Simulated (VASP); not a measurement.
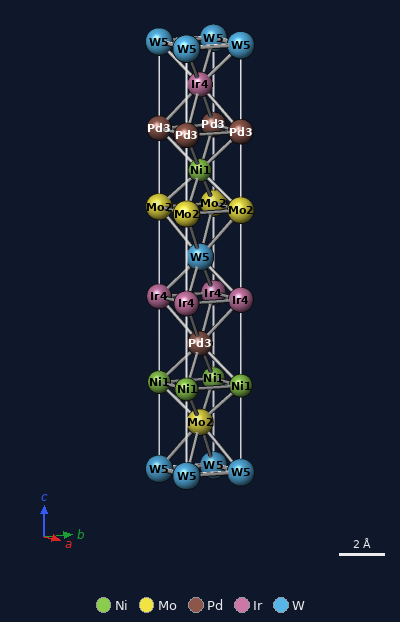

*The starting structure (ball-and-stick view of the cell 2 times as large as that of the calculation, set on its symmetry axes, seen at an oblique angle; atoms are numbered from 1 in the order of the input). An atom can appear more than once, as a periodic image.*

Near neighbours in the periodic cell (some may lie outside the picture): Ni has 4 Mo at 2.60 Å, 4 Ni at 2.74 Å and 4 Pd at 2.67 Å; Mo has 4 Mo at 2.74 Å, 4 Ni at 2.60 Å and 4 W at 2.94 Å; Pd has 4 Ir at 2.83 Å, 4 Ni at 2.67 Å and 4 Pd at 2.74 Å; Ir has 4 Ir at 2.74 Å, 4 Pd at 2.83 Å and 4 W at 2.69 Å; W has 4 Ir at 2.69 Å, 4 Mo at 2.94 Å and 4 W at 2.74 Å.

# Geometry relaxation, with input and output: NiMoIrPdW (part 1 of 2)

System: NiMoIrPdW (5 atoms in the cell).
Method: Kohn-Sham DFT of a periodic cell, vdW-DF-cx, VASP PAW PBE potentials, recommended (VASP 6.6.1).

The structure was built on a prototype by a generator; it need not be a known phase. The run did not end well. It belongs to a series of runs on one base structure; here: xc = vdW-DF-cx.

INCAR
```
PREC = Accurate
ENCUT = 600
EDIFF = 1E-6
ISMEAR = -1
SIGMA = 0.05
LREAL = False
LASPH = True
NELM = 100
ALGO = Normal
ISIF = 3
LWAVE = False
LCHARG = False
ISPIN = 2
MAGMOM = 1 1 0 0.6 0
LORBIT = 11
LMAXMIX = 4
GGA = CX
LUSE_VDW = True
AGGAC = 0.0
IBRION = 2
NSW = 40
EDIFFG = -0.01
KPAR = 4
```

KPOINTS
```
Automatic mesh
0
Gamma
  13 13 13
```

POSCAR
```
NiMoIrPdW
1.0
   -1.3700400000      1.3700400000      9.7164700000
    1.3700400000     -1.3700400000      9.7164700000
    1.3700400000      1.3700400000     -9.7164700000
Ni Mo Pd Ir W
1 1 1 1 1
Direct
    0.1986200000      0.1986200000      0.0000000000
    0.6092200000      0.6092200000      0.0000000000
    0.7931000000      0.7931000000      0.0000000000
    0.3994400000      0.3994400000      0.0000000000
    0.9956500000      0.9956500000      0.0000000000
```

Run on 4 threads of Intel Xeon (Sapphire Rapids), 256 GiB of memory available, shared host.

Launched with:
```bash
cat potpaw_PBE.64/Ni/POTCAR potpaw_PBE.64/Mo_sv/POTCAR potpaw_PBE.64/Pd/POTCAR potpaw_PBE.64/Ir/POTCAR potpaw_PBE.64/W_sv/POTCAR > POTCAR
mpirun -np 4 vasp_std > vasp.out
```

OSZICAR
```
N       E                     dE             d eps       ncg     rms          rms(c)
DAV:   1     0.701355747605E+03    0.70136E+03   -0.31090E+04 27488   0.205E+03
DAV:   2     0.178558145766E+02   -0.68350E+03   -0.66734E+03 27769   0.570E+02
DAV:   3    -0.322473576745E+02   -0.50103E+02   -0.46734E+02 31503   0.154E+02
DAV:   4    -0.351699959088E+02   -0.29226E+01   -0.28178E+01 36400   0.325E+01
DAV:   5    -0.352462347971E+02   -0.76239E-01   -0.75987E-01 35193   0.548E+00    0.341E+01
DAV:   6    -0.474511741040E+02   -0.12205E+02   -0.17175E+02 34336   0.164E+02    0.386E+01
DAV:   7    -0.322205020460E+02    0.15231E+02   -0.46977E+01 36173   0.608E+01    0.130E+01
DAV:   8    -0.420652604330E+02   -0.98448E+01   -0.42260E+01 40499   0.111E+02    0.463E+01
DAV:   9    -0.315295574837E+02    0.10536E+02   -0.64264E+01 41491   0.436E+01    0.586E+00
DAV:  10    -0.314008682097E+02    0.12869E+00   -0.16933E+00 34942   0.948E+00    0.389E+00
DAV:  11    -0.314236187764E+02   -0.22751E-01   -0.27724E-01 40009   0.444E+00    0.311E+00
DAV:  12    -0.314495087215E+02   -0.25890E-01   -0.24935E-01 40386   0.487E+00    0.335E+00
DAV:  13    -0.313606299366E+02    0.88879E-01   -0.21164E-01 40003   0.672E+00    0.108E+00
DAV:  14    -0.313621518056E+02   -0.15219E-02   -0.19512E-02 37197   0.111E+00    0.101E+00
DAV:  15    -0.313607576195E+02    0.13942E-02   -0.34797E-03 37817   0.446E-01    0.888E-01
DAV:  16    -0.313576914794E+02    0.30661E-02   -0.40640E-03 40145   0.843E-01    0.570E-01
DAV:  17    -0.313561690586E+02    0.15224E-02   -0.16014E-03 38932   0.470E-01    0.356E-01
DAV:  18    -0.313552916262E+02    0.87743E-03   -0.17309E-03 38678   0.486E-01    0.130E-01
DAV:  19    -0.313551820327E+02    0.10959E-03   -0.74611E-04 39601   0.291E-01    0.262E-02
DAV:  20    -0.313551888344E+02   -0.68017E-05   -0.41674E-05 31418   0.443E-02    0.302E-02
DAV:  21    -0.313551852517E+02    0.35827E-05   -0.57477E-06 23829   0.302E-02    0.167E-02
DAV:  22    -0.313551845365E+02    0.71517E-06   -0.19439E-06 16911   0.146E-02
   1 F= -.31355185E+02 E0= -.31338340E+02  d E =-.313552E+02  mag=     0.0001
       N       E                     dE             d eps       ncg     rms          rms(c)
DAV:   1    -0.375603593973E+02   -0.62052E+01   -0.14025E+02 27836   0.114E+02    0.330E+01
DAV:   2    -0.496674624759E+02   -0.12107E+02   -0.20789E+02 33839   0.189E+02    0.406E+01
DAV:   3    -0.324783163413E+02    0.17189E+02   -0.47845E+01 36585   0.726E+01    0.105E+01
DAV:   4    -0.354797421717E+02   -0.30014E+01   -0.29075E+01 39093   0.855E+01    0.294E+01
DAV:   5    -0.314149736781E+02    0.40648E+01   -0.48054E+01 40172   0.484E+01    0.769E+00
DAV:   6    -0.312531060955E+02    0.16187E+00   -0.99008E-01 39207   0.112E+01    0.586E+00
DAV:   7    -0.312359512613E+02    0.17155E-01   -0.82981E-02 33677   0.224E+00    0.526E+00
DAV:   8    -0.311393540005E+02    0.96597E-01   -0.25286E-01 39095   0.640E+00    0.365E+00
DAV:   9    -0.310908762290E+02    0.48478E-01   -0.42271E-01 40170   0.902E+00    0.125E+00
DAV:  10    -0.310909007113E+02   -0.24482E-04   -0.29420E-02 29058   0.114E+00    0.115E+00
DAV:  11    -0.310905653487E+02    0.33536E-03   -0.57487E-04 39396   0.192E-01    0.110E+00
DAV:  12    -0.310831316349E+02    0.74337E-02   -0.15120E-02 38818   0.136E+00    0.484E-01
DAV:  13    -0.310813991813E+02    0.17325E-02   -0.61422E-03 29651   0.441E-01    0.316E-01
DAV:  14    -0.310811527734E+02    0.24641E-03   -0.51640E-04 34790   0.144E-01    0.223E-01
DAV:  15    -0.310809503323E+02    0.20244E-03   -0.61758E-04 39135   0.243E-01    0.835E-02
DAV:  16    -0.310809460246E+02    0.43076E-05   -0.11172E-04 39484   0.875E-02    0.356E-02
DAV:  17    -0.310809515127E+02   -0.54881E-05   -0.17788E-05 34883   0.437E-02    0.307E-02
DAV:  18    -0.310809481853E+02    0.33274E-05   -0.59032E-06 24653   0.327E-02    0.197E-02
DAV:  19    -0.310809460981E+02    0.20871E-05   -0.22819E-06 18117   0.164E-02    0.143E-02
DAV:  20    -0.310809450107E+02    0.10874E-05   -0.20901E-06 18364   0.134E-02    0.587E-03
DAV:  21    -0.310809447839E+02    0.22680E-06   -0.89677E-07 14861   0.733E-03
   2 F= -.31080945E+02 E0= -.31066916E+02  d E =0.274240E+00  mag=     0.0000
```

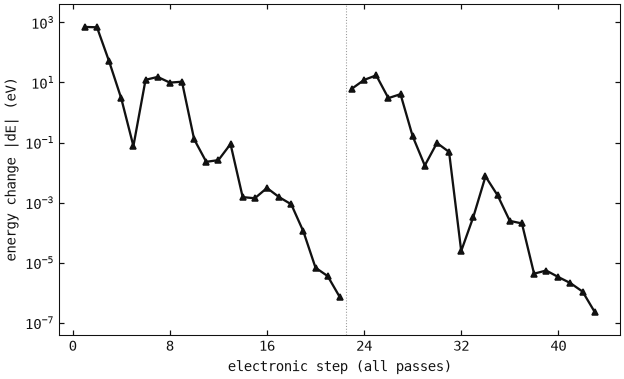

*Convergence of the self-consistent field: energy change |dE| against the electronic step. Each stretch between dotted lines is the SCF of one geometry step of a relaxation.*

The 2 ionic steps take 21 to 22 electronic steps each. The density is held fixed in the first few steps, and dE rises again when its update begins.

Parts of OUTCAR
```
PREC = Accurate
   ENCUT = 600
   EDIFF = 1E-6
   ISMEAR = -1
   LREAL = False
   LASPH = True
   NELM = 100
   ISIF = 3
   ISPIN = 2
   LORBIT = 11
   GGA = CX
   IBRION = 2
   NSW = 40
   EDIFFG = -0.01

 ion  position               nearest neighbor table
   1  0.199  0.199  0.000-   2 2.60   2 2.60   2 2.60   2 2.60   3 2.67   3 2.67   3 2.67   3 2.67

   2  0.609  0.609  0.000-   1 2.60   1 2.60   1 2.60   1 2.60   5 2.94   5 2.94   5 2.94   5 2.94

   3  0.793  0.793  0.000-   1 2.67   1 2.67   1 2.67   1 2.67   4 2.83   4 2.83   4 2.83   4 2.83

   4  0.399  0.399  0.000-   5 2.69   5 2.69   5 2.69   5 2.69   3 2.83   3 2.83   3 2.83   3 2.83

   5  0.996  0.996  0.000-   4 2.69   4 2.69   4 2.69   4 2.69   2 2.94   2 2.94   2 2.94   2 2.94

  LATTYP: Found a body centered tetragonal cell.
 ALAT       =     2.7400800000
 C/A-ratio  =     7.0921067998

  Lattice vectors:

 A1 = (  -1.3700400000,   1.3700400000,   9.7164700000)
 A2 = (   1.3700400000,  -1.3700400000,   9.7164700000)
 A3 = (   1.3700400000,   1.3700400000,  -9.7164700000)

Analysis of symmetry for initial positions (statically):
=====================================================================
 Subroutine PRICEL returns:
 Original cell was already a primitive cell.

 Routine SETGRP: Setting up the symmetry group for a
 body centered tetragonal supercell.

 Subroutine GETGRP returns: Found  8 space group operations
 (whereof  8 operations were pure point group operations)
 out of a pool of 16 trial point group operations.

The static configuration has the point symmetry C_4v.

Analysis of symmetry for dynamics (positions and initial velocities):
=====================================================================
 Subroutine PRICEL returns:
 Original cell was already a primitive cell.

 Routine SETGRP: Setting up the symmetry group for a
 body centered tetragonal supercell.

 Subroutine GETGRP returns: Found  8 space group operations
 (whereof  8 operations were pure point group operations)
 out of a pool of 16 trial point group operations.

The dynamic configuration has the point symmetry C_4v.

Analysis of structural, dynamic, and magnetic symmetry:
=====================================================================
 Subroutine PRICEL returns:
 Original cell was already a primitive cell.

 Routine SETGRP: Setting up the symmetry group for a
 body centered tetragonal supercell.

 Subroutine GETGRP returns: Found  8 space group operations
 (whereof  8 operations were pure point group operations)
 out of a pool of 16 trial point group operations.

The overall configuration has the point symmetry C_4v.

 Subroutine INISYM returns: Found  8 space group operations
 (whereof  8 operations are pure point group operations),
 and found     1 'primitive' translations

----------------------------------------------------------------------------------------

                                     Primitive cell

  volume of cell :      72.9516

  direct lattice vectors                    reciprocal lattice vectors
    -1.370040000  1.370040000  9.716470000     0.000000000  0.364952848  0.051459018
     1.370040000 -1.370040000  9.716470000     0.364952848  0.000000000  0.051459018
     1.370040000  1.370040000 -9.716470000     0.364952848  0.364952848  0.000000000

  length of vectors
     9.907765059  9.907765059  9.907765059     0.368562901  0.368562901  0.516121267

  position of ions in fractional coordinates (direct lattice)
     0.198620000  0.198620000  0.000000000
     0.609220000  0.609220000  0.000000000
     0.793100000  0.793100000  0.000000000
     0.399440000  0.399440000  0.000000000
     0.995650000  0.995650000  0.000000000

  ion indices of the primitive-cell ions
   primitive index   ion index
                 1           1
                 2           2
                 3           3
                 4           4
                 5           5

----------------------------------------------------------------------------------------

 KPOINTS: Automatic mesh

Automatic generation of k-mesh.
 Grid dimensions read from file:
 generate k-points for:   13   13   13

 Generating k-lattice:

  Cartesian coordinates                     Fractional coordinates (reciprocal lattice)
     0.000000000  0.028073296  0.003958386     0.076923077  0.000000000  0.000000000
     0.028073296  0.000000000  0.003958386     0.000000000  0.076923077  0.000000000
     0.028073296  0.028073296  0.000000000     0.000000000  0.000000000  0.076923077

  Length of vectors
     0.028350992  0.028350992  0.039701636

  Shift w.r.t. Gamma in fractional coordinates (k-lattice)
     0.000000000  0.000000000  0.000000000

 Subroutine IBZKPT returns following result:
 ===========================================

 Found    196 irreducible k-points:

 Following reciprocal coordinates:
            Coordinates               Weight
  0.000000  0.000000  0.000000      1.000000
  0.076923  0.000000  0.000000      8.000000
  0.153846  0.000000  0.000000      8.000000
  0.230769  0.000000 -0.000000      8.000000
  0.307692  0.000000  0.000000      8.000000
  0.384615 -0.000000  0.000000      8.000000
  0.461538 -0.000000  0.000000      8.000000
  0.076923  0.076923  0.000000      8.000000
  0.153846  0.076923  0.000000     16.000000
  0.230769  0.076923 -0.000000     16.000000
  0.307692  0.076923  0.000000     16.000000
  0.384615  0.076923 -0.000000     16.000000
  0.461538  0.076923  0.000000     16.000000
 -0.461538  0.076923 -0.000000     16.000000
 -0.384615  0.076923  0.000000     16.000000
 -0.307692  0.076923  0.000000     16.000000
 -0.230769  0.076923  0.000000     16.000000
 -0.153846  0.076923  0.000000     16.000000
 -0.076923  0.076923  0.000000      4.000000
  0.153846  0.153846  0.000000      8.000000
  0.230769  0.153846  0.000000     16.000000
  0.307692  0.153846  0.000000     16.000000
  0.384615  0.153846  0.000000     16.000000
  0.461538  0.153846  0.000000     16.000000
 [... further k-points ...]
   k-points           NKPTS =    196   k-points in BZ     NKDIM =    196   number of bands    NBANDS=     35
   number of dos      NEDOS =    301   number of ions     NIONS =      5
   total plane-waves  NPLWV = 512000
   dimension x,y,z NGX =    80 NGY =   80 NGZ =   80
   dimension x,y,z NGXF=   160 NGYF=  160 NGZF=  160
   ions per type =               1   1   1   1   1
   NGX,Y,Z   is equivalent  to a cutoff of  13.42, 13.42, 13.42 a.u.
   NGXF,Y,Z  is equivalent  to a cutoff of  26.85, 26.85, 26.85 a.u.
 SYSTEM =  unknown system
   PREC   = accura    normal or accurate (medium, high low for compatibility)
   ISTART =      0    job   : 0-new  1-cont  2-samecut
   ICHARG =      2    charge: 1-file 2-atom 10-const
   ISPIN  =      2    spin polarized calculation?
   LNONCOLLINEAR =      F non collinear calculations
   LSORBIT =      F    spin-orbit coupling
   LASPH  =      T    aspherical Exc in radial PAW
   ENCUT  =  600.0 eV  44.10 Ry    6.64 a.u.  19.79 19.79 19.79*2*pi/ulx,y,z
   NELM   =    100;   NELMIN=  2; NELMDL= -5     # of ELM steps
   EDIFF  = 0.1E-05   stopping-criterion for ELM
   LREAL  =      F    real-space projection
   EDIFFG = -.1E-01   stopping-criterion for IOM
   NSW    =     40    number of steps for IOM
   IBRION =      2    ionic relax: 0-MD 1-quasi-New 2-CG
   NFREE  =      1    steps in history (QN), initial steepest desc. (CG)
   ISIF   =      3    stress and relaxation
   ISYM   =      2    0-nonsym 1-usesym 2-fastsym
   POTIM  = 0.5000    time-step for ionic-motion
   TEBEG  =    0.0;   TEEND  =   0.0 temperature during run
   PSTRESS=    0.0 pullay stress
   NELECT =      57.0000    total number of electrons
   NUPDOWN=      -1.0000    fix difference up-down
   EMIN   =  10.00;   EMAX   =-10.00  energy-range for DOS
   EFERMI =   0.00;   METHOD = LEGACY
   ISMEAR =    -1;   SIGMA  =   0.05  broadening in eV -4-tet -1-fermi 0-gaus
   EFERMI_NEDOS =   21; number of points for ismear=-14 and -15
   IALGO  =     38    algorithm
   IMIX   =      4    mixing-type and parameters
     AMIX     =   0.40;   BMIX     =  1.00
     AMIX_MAG =   1.60;   BMIX_MAG =  1.00
  volume/ion in A,a.u.               =      14.59        98.46
  Fermi-wavevector in a.u.,A,eV,Ry     =   1.507838  2.849401 30.933886  2.273576
  Thomas-Fermi vector in A             =   2.618372
   LORBIT       =     11    0 simple, 1 ext, 2 COOP (PROOUT), +10 PAW based schemes
   GGA     = CX    functional components
   LHFCALC =     F    Hartree Fock is set to
   AEXX    =    0.0000 exact exchange contribution
   IVDW_NL    =     1    kernel type
   BPARAM     = 6.3000
   IVDW    =     0    specifies the selected vdW correction
   LEPSILON=     F    determine dielectric tensor
   LRPA    =     F    only Hartree local field effects (RPA)
 conjugate gradient relaxation of ions
 spin polarized calculation
  energy-cutoff  :      600.00
  volume of cell :       72.95
 maximum number of plane-waves:      2483
   NGX = 39   NGY = 39   NGZ = 39

--------------------------------------- Ionic step        1  -------------------------------------------

 number of electron      56.9999997 magnetization      -0.0005103

 number of electron      56.9999997 magnetization       0.0000826

 Free energy of the ion-electron system (eV)
  ---------------------------------------------------
  ext. energy  EPLUGINS =         0.00000000
  ---------------------------------------------------
  free energy    TOTEN  =       -31.35518454 eV

  energy without entropy =      -31.32149605  energy(sigma->0) =      -31.33834029

------------------------ aborting loop because EDIFF is reached ----------------------------------------

  FORCE on cell =-STRESS in cart. coord.  units (eV):
  Direction    XX          YY          ZZ          XY          YZ          ZX
  --------------------------------------------------------------------------------------
  -------------------------------------------------------------------------------------
  Total       -3.3049602     -3.3049602     -3.2384372      0.0000000      0.0000000      0.0000000
  in kB      -72.5841543    -72.5841543    -71.1231623      0.0000000      0.0000000      0.0000000
  external PRESSURE =     -72.0971570 kB  Pullay stress =       0.0000000 kB

 VOLUME and BASIS-vectors are now :
 -----------------------------------------------------------------------------
  energy-cutoff  :      600.00
  volume of cell :       72.95
      direct lattice vectors                 reciprocal lattice vectors
    -1.370040000  1.370040000  9.716470000     0.000000000  0.364952848  0.051459018
     1.370040000 -1.370040000  9.716470000     0.364952848  0.000000000  0.051459018
     1.370040000  1.370040000 -9.716470000     0.364952848  0.364952848  0.000000000

 POSITION                                       TOTAL-FORCE (eV/Angst)
 -----------------------------------------------------------------------------------
      0.00000      0.00000      3.85977         0.000000      0.000000     -0.015846
      0.00000      0.00000     11.83894         0.000000      0.000000      0.058499
      0.00000      0.00000     15.41226        -0.000000     -0.000000      0.016326
      0.00000      0.00000      7.76229        -0.000000     -0.000000     -0.062441
      0.00000      0.00000     19.34841        -0.000000     -0.000000      0.003462
 -----------------------------------------------------------------------------------
    total drift:                               -0.000001     -0.000001     -0.000974
```

Run time: the vdW-DF-cx cell relaxation behind this (5 atoms in its input) was stopped at its time limit after 3.4 h of wall time on 4 MPI ranks of Intel Xeon Platinum 8488C (Sapphire Rapids). The machine was shared, so the time is rough.
